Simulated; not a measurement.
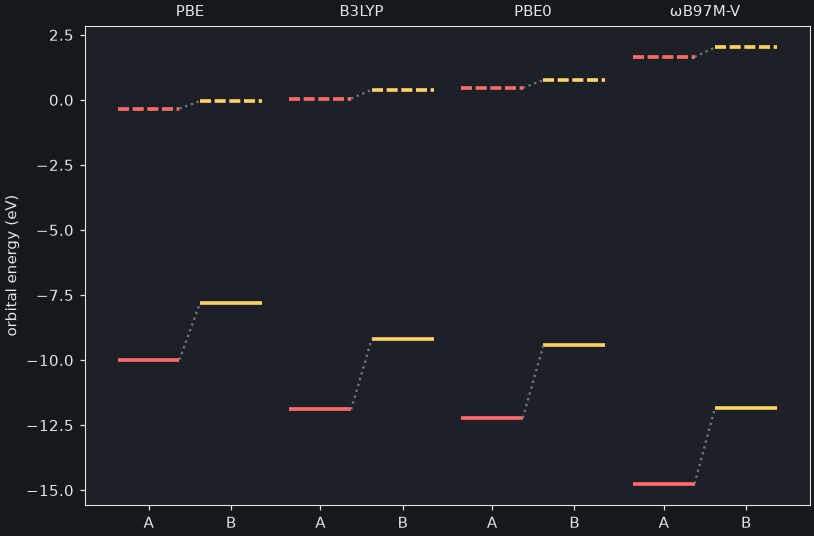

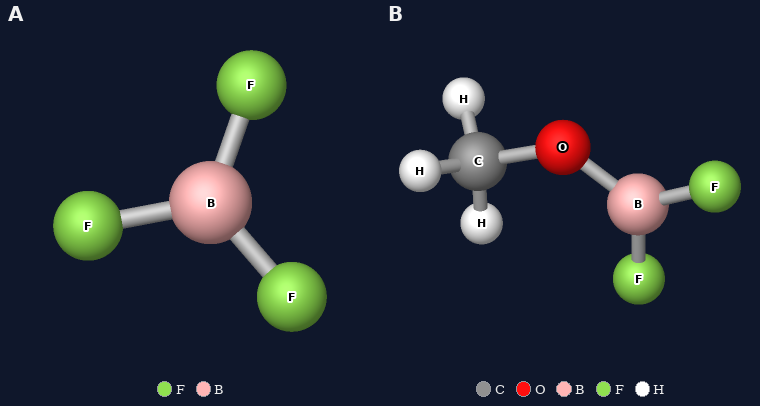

One change: A, BF₃ (SMILES FB(F)F), becomes B, CH₃BF₂O (SMILES COB(F)F). F on B is replaced by CH₃O (bound through O). HOMO (solid) and LUMO (dashed) computed in def2-TZVPP at PBE0-D4/def2-TZVP geometries, both minima by their frequencies, gas phase. Empty levels above zero depend strongly on the basis.

Question: What does the change do to HOMO and LUMO?

Answer: PBE: the HOMO rises by 2.18 eV, the LUMO rises by 0.29 eV, and the separation goes from 9.65 to 7.76 eV. B3LYP: the HOMO rises by 2.71 eV, the LUMO rises by 0.34 eV, and the separation goes from 11.94 to 9.58 eV. PBE0: the HOMO rises by 2.79 eV, the LUMO rises by 0.30 eV, and the separation goes from 12.68 to 10.19 eV. ωB97M-V: the HOMO rises by 2.92 eV, the LUMO rises by 0.37 eV, and the separation goes from 16.40 to 13.84 eV.

Question: Do the functionals agree on the effect?

Answer: They agree on the direction for both levels; the HOMO shift lies between 2.18 and 2.92 eV and the LUMO shift between 0.29 and 0.37 eV, while the separations themselves differ by up to 6.7 eV between functionals.

Known limits of this run: one conformer of each flexible molecule.
